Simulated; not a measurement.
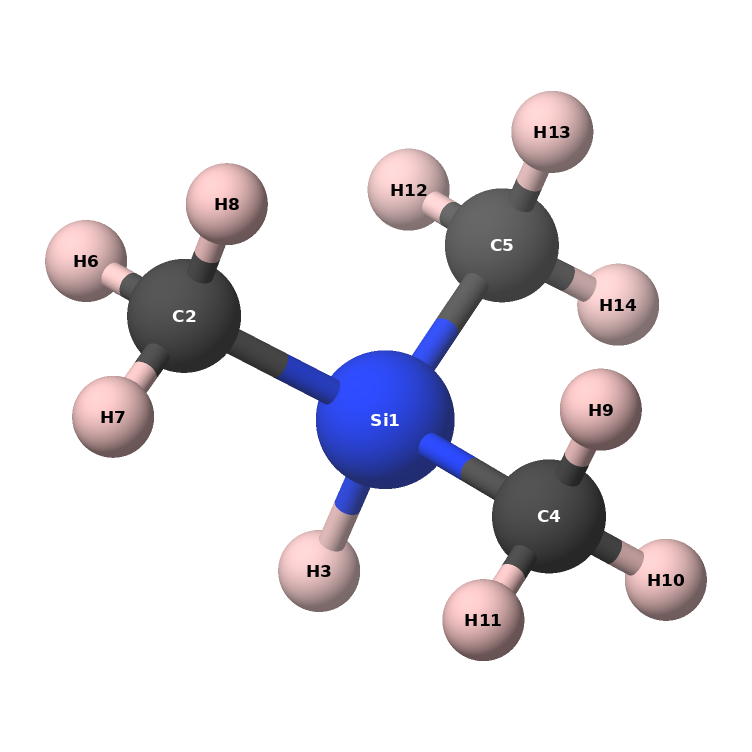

The atoms are numbered. The computed structure is the end point of a PBE0-D4/def2-TZVP optimisation.

Give these bond angles: C2–Si1–H3, C2–Si1–C4, Si1–C2–H8, Si1–C2–H6.

```tsv
angle	degrees
C2–Si1–H3	108.6
C2–Si1–C4	110.3
Si1–C2–H8	110.9
Si1–C2–H6	111.1
```

Run time: the PBE0-D4/def2-TZVP run behind this (14 atoms in its input) took 68 s on 4 threads of Arm Neoverse V1. The host was shared, so the time is rough. The program was a development build.
